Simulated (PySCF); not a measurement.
# NMR shielding calculation of C6H8O2S

- system: C6H8O2S, SMILES O=C[C@H]1CC(=O)[C@H](S)C1
- method: GIAO PBE0/pcSseg-1 NMR shielding, non-relativistic, gas phase (PySCF 2.14.0)

The geometry comes from this level: GFN2-xTB. Figures and captions count atoms from 1; the log counts them from 0 in places.

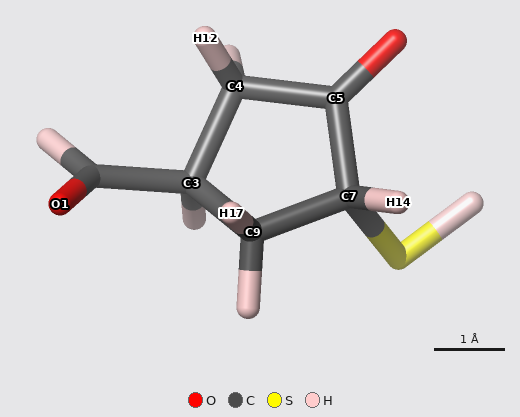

Figure 1. The structure (stick view, seen at a tilt; atoms are numbered from 1 in the order of the input).

The input
```
{"job": {"xc": "PBE0", "basis": "pcSseg-1", "kind": "nmr", "pop": false}, "charge": 0, "multiplicity": 1}
O     -1.924528    -0.935414     2.229092
C     -2.024541    -0.550196     1.100497
C     -0.890580    -0.412296     0.120929
C     -0.682518     1.056830    -0.280095
C      0.801419     1.202279    -0.543611
O      1.349768     2.169198    -0.996390
C      1.476673    -0.099565    -0.164715
S      1.712943    -0.975969    -1.776531
C      0.466512    -0.850481     0.683004
H     -3.000790    -0.233639     0.682792
H     -1.136756    -0.999054    -0.770164
H     -0.932806     1.729901     0.544423
H     -1.264864     1.365781    -1.147220
H      2.459257     0.026294     0.289243
H      2.433897    -0.011464    -2.342327
H      0.602642    -1.929677     0.634189
H      0.547274    -0.540499     1.726974
```

The first line tells a small driver script what to run in PySCF; the rest is the geometry in Å.

Run on 1 CPU thread, shared host.

Command:
```bash
OMP_NUM_THREADS=1 python <driver script> task.json out
```

The program's output
```
coarse grid: 15272 points
cycle   1  E = -781.1524034623  dE =  1.552e+00  |g| = 1.043e+00  |ddm| = 3.847e+00
cycle   2  E = -780.3851618327  dE =  7.672e-01  |g| = 2.251e+00  |ddm| = 3.419e+00
cycle   3  E = -781.3621324190  dE = -9.770e-01  |g| = 1.673e-01  |ddm| = 2.653e+00
cycle   4  E = -781.3674492195  dE = -5.317e-03  |g| = 9.093e-02  |ddm| = 2.516e-01
cycle   5  E = -781.3692968728  dE = -1.848e-03  |g| = 2.390e-02  |ddm| = 1.002e-01
cycle   6  E = -781.3693908198  dE = -9.395e-05  |g| = 1.092e-02  |ddm| = 2.528e-02
cycle   7  E = -781.3694114614  dE = -2.064e-05  |g| = 2.756e-03  |ddm| = 9.475e-03
cycle   8  E = -781.3694128799  dE = -1.418e-06  |g| = 7.709e-04  |ddm| = 3.428e-03
final grid: 144392 points
cycle   9  E = -781.4471588841  dE = -1.621e-05  |g| = 1.579e-02  |ddm| = 3.723e-02
cycle  10  E = -781.4470073134  dE =  1.516e-04  |g| = 3.232e-02  |ddm| = 3.822e-02
cycle  11  E = -781.4472062789  dE = -1.990e-04  |g| = 1.894e-03  |ddm| = 2.733e-02
cycle  12  E = -781.4472070510  dE = -7.721e-07  |g| = 2.949e-04  |ddm| = 2.093e-03
cycle  13  E = -781.4472070688  dE = -1.772e-08  |g| = 1.455e-04  |ddm| = 5.130e-04
cycle  14  E = -781.4472070725  dE = -3.713e-09  |g| = 5.284e-05  |ddm| = 1.710e-04
cycle  15  E = -781.4472070730  dE = -4.807e-10  |g| = 1.802e-05  |ddm| = 5.928e-05
```

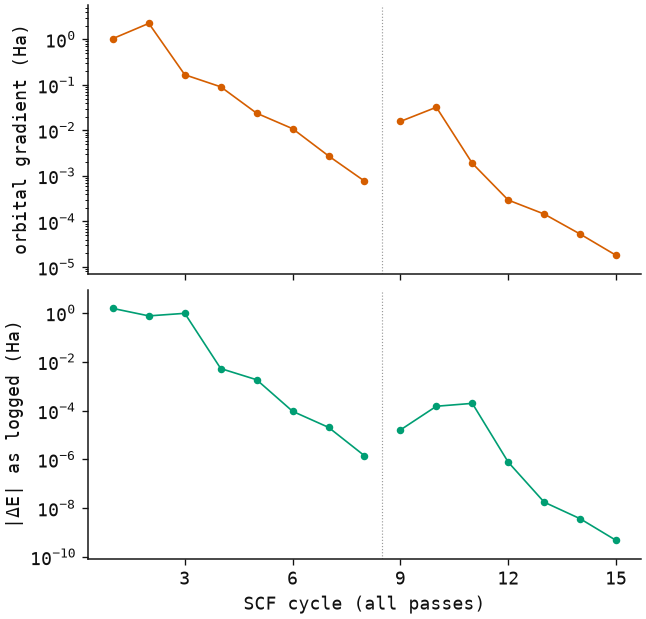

Figure 2. Convergence of the self-consistent field: orbital gradient and size of the energy change against the SCF cycle. The dotted line marks the change from a coarse to the final integration grid. The first 8 cycles use a coarse grid, the final grid takes over at cycle 9, and the field converges after 15 cycles in all.

```
converged SCF energy = -781.4472070730

GIAO shielding tensors (ppm)
atom      isotropic    diamagn.    paramagn.     s11        s22        s33       span
  0 O     -340.828     398.413    -739.240   -965.055   -441.142    383.713   1348.768
  1 C      -17.834     244.725    -262.559   -115.732    -33.302     95.531    211.263
  2 C      135.924     252.123    -116.199    105.301    133.985    168.487     63.186
  3 C      149.234     252.152    -102.918    134.993    144.258    168.450     33.458
  4 C      -26.996     250.007    -277.003   -111.544    -36.338     66.894    178.438
  5 O     -284.410     396.332    -680.742   -825.019   -388.778    360.565   1185.584
  6 C      138.255     253.402    -115.147    126.109    134.927    153.730     27.622
  7 S      556.890    1055.856    -498.966    363.634    480.476    826.561    462.928
  8 C      157.590     246.735     -89.146    140.818    163.075    168.875     28.058
  9 H       21.475      26.254      -4.779     18.741     19.498     26.186      7.445
 10 H       28.254      30.946      -2.692     24.548     27.713     32.500      7.952
 11 H       29.875      30.505      -0.630     26.150     28.112     35.364      9.214
 12 H       28.781      29.980      -1.199     25.578     26.555     34.210      8.632
 13 H       28.075      31.574      -3.498     22.416     27.731     34.079     11.664
 14 H       29.583      30.385      -0.801     21.917     26.890     39.944     18.027
 15 H       30.013      30.567      -0.554     25.237     29.034     35.767     10.529
 16 H       29.122      31.151      -2.030     23.780     27.621     35.963     12.184
```

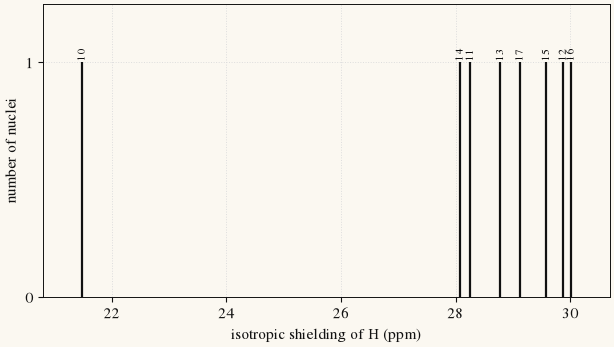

Figure 3. Isotropic shieldings of the hydrogen nuclei in this fixed geometry, labelled by atom number; shielding grows to the right, so chemical shift grows to the left. The least shielded is H10 (21.5 ppm), the most shielded H16 (30.0 ppm).

Key numbers

- outcome: converged
- total energy: −781.447207 hartree
- HOMO: −7.19 eV
- LUMO: −1.31 eV
- dipole moment: 1.10 D
- isotropic shielding, O: −340.8 to −284.4 ppm
- isotropic shielding, C: −27.0 to 157.6 ppm
- isotropic shielding, S: 556.9 ppm
- isotropic shielding, H: 21.5 to 30.0 ppm
- wall time: 25 s
- peak memory: 0.94 GiB

Hardware: one thread of Arm Neoverse V2. The machine was shared with other jobs.
